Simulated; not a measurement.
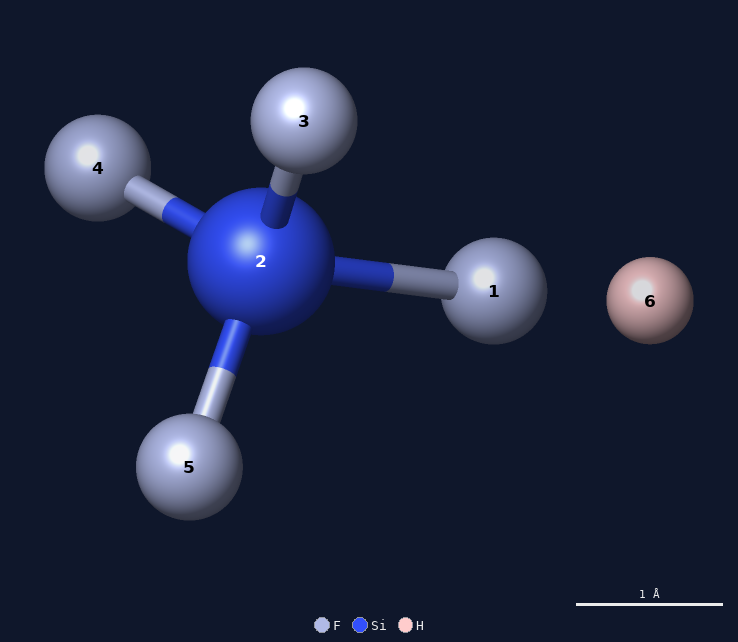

Source: calculation with the program.

Atoms carry their numbers in the input. The species is neutral and a spin doublet. Geometry: start.

Question: How are the neighbours of atom 2 arranged?

Answer: Si2 has 4 neighbours (F1 at 1.91, F3 at 1.59, F4 at 1.59, F5 at 1.59 Å); the arrangement is tetrahedral.

Run time: the PBE0-D4/def2-SVP run behind this (6 atoms in its input) took 15 s of wall time on 8 threads of Arm Neoverse V1. The host was shared, and the program was a development build.
